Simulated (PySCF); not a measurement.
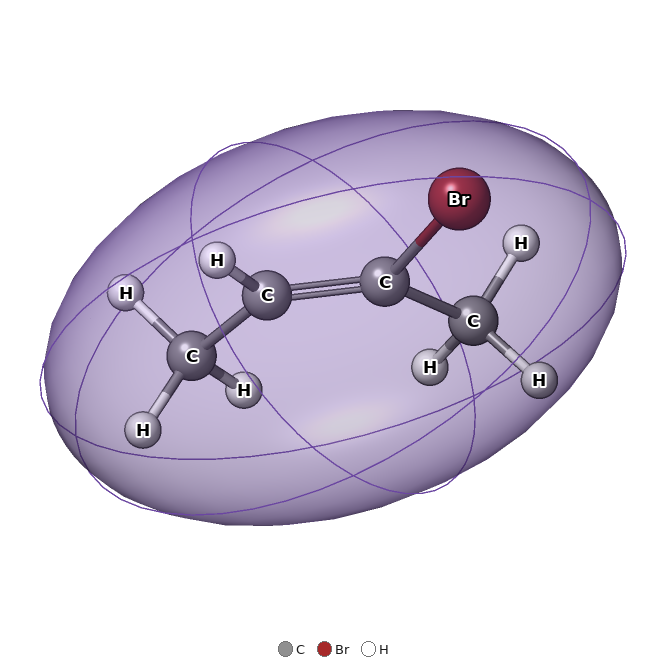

The ellipsoid shows the static dipole polarisability: its half-axes are proportional to the principal values. The computed structure is the end point of a GFN2-xTB optimisation. No frequency run is at hand to confirm it as a minimum. Level of theory: PBE0/def2-SVPD (PySCF 2.14.0).

How large and how anisotropic is the polarisability?

Answer. Principal values 53.7, 70.3, 95.5 bohr³; mean 73.2 bohr³ (10.84 Å³); anisotropy 36.5 bohr³, so the longest axis is 1.78 times the shortest.

The geometry is semi-empirical. Around Br such bond lengths and angles can be off by a tenth of an ångström or more and by several degrees, and values that hang on the shape move with them.

Timing: the TDDFT PBE0/def2-SVPD run behind this (12 atoms in its input) needed 28 s of wall time on one thread (processor not recorded).
